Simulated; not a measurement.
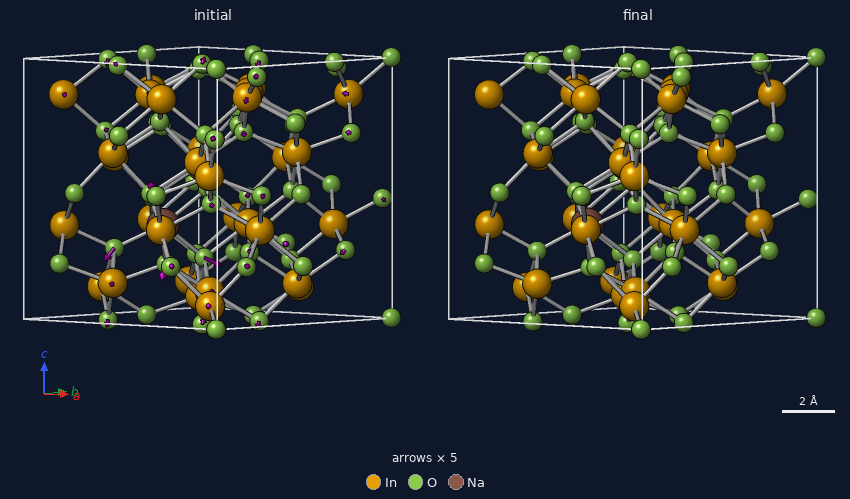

The structure of a defect cell of composition In31O48Na (cell charge +1) before (left) and after (right) a relaxation, at one scale. The purple arrows give the displacements, magnified 5 times.

Style: ball-and-stick. Shown: the cell of the calculation (origin shifted), from a free direction.

The atoms of the start lie slightly off their symmetric places, so part of the fall in energy undoes that.

Theory: DFT, PBEsol, PAW, plane waves. (plane-wave cutoff 420 eV; k-point mesh 1 × 1 × 1; mesh shifted by (0.25, 0.25, 0.25); collinear spin; atoms relaxed in a fixed cell; force threshold 0.03 eV/Å; at most 80 steps)

What changed between the two?

Answer. An O atom moves most: 0.20 Å along [1 2 3]. Largest moves by element: O 0.20 Å, In 0.06 Å, Na 0.03 Å. The cell doesn't change. Some distances before and after: Na–O 2.238 → 2.427 Å, Na–O 2.213 → 2.400 Å, Na–O 2.156 → 2.343 Å, Na–O 2.178 → 2.335 Å. Bond angles that change, for instance: O–In–O 78.8° → 88.7°, O–In–O 80.3° → 88.9°, O–In–O 79.8° → 87.9°. Over 9 geometry steps the energy falls by 1.171 eV per cell of the calculation. The largest force component goes from 1 to 0.026 eV/Å. The program noted that the starting moments weren't kept. Cost: 19 s on 1 × NVIDIA GB200 with 8 threads of Arm Neoverse-V2, peak memory 2 GiB.

Limits of the set-up: the cell is charged, on a uniform background, and energies carry no finite-size correction.
